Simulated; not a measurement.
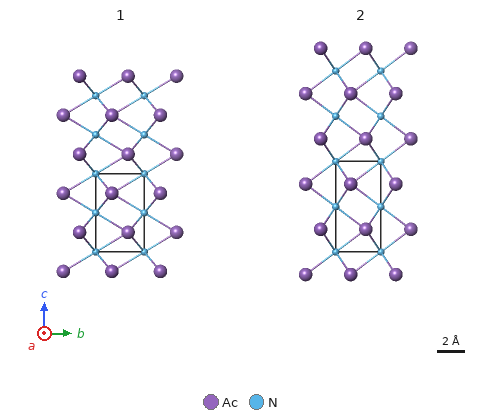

Two geometries of a crystal of AcN (built on the antiNiAs type) (coarse preliminary run), drawn at one scale. One is the start of a relaxation, the other its converged end. The picture is a ball-and-stick view of the cell of the calculation, repeated 1 × 1 × 2 with one cell outlined, seen along the a axis.

The calculation used DFT PBE, scalar-relativistic, plane waves, PAW. Settings: plane-wave cutoff 600 eV; k-point mesh 6 × 6 × 4; occupations gaussian; smearing width 0.05 eV; no spin polarisation; cell relaxed at fixed volume; force threshold 0.04 eV/Å; at most 40 steps.

> Which one is relaxed?

Structure 2 is the relaxed one. No atom moves by more than 0.005 Å relative to the cell. The drawn cell changes at constant volume: a = b 4.164 → 3.869 Å (−7.1 %), c 5.803 → 6.720 Å (+15.8 %). Some distances before and after: Ac–N 2.808 → 2.795 Å. Among the angles between lasting bonds that change: N–Ac–N 62.2° → 73.9°, N–Ac–N 95.7° → 87.6°, Ac–N–Ac 95.7° → 87.6°. The space group stays P6_3/mmc (No. 194). After 4 accepted moves (5 points after the start) the energy has fallen by 1.343 eV per cell of the calculation. All forces vanish by symmetry, so only the cell relaxes. Pressure: −5.31 GPa at the start and −6.22 GPa at the end. The SCF was repeated once at an unchanged geometry on a basis and grid sized afresh for the cell, which shifted the energy by 0.6 meV per cell of the calculation at most.

The PBE fixed-volume relaxation behind this (4 atoms in its input) took 97 s of wall time on 2 threads (processor not recorded). The program was a development build.
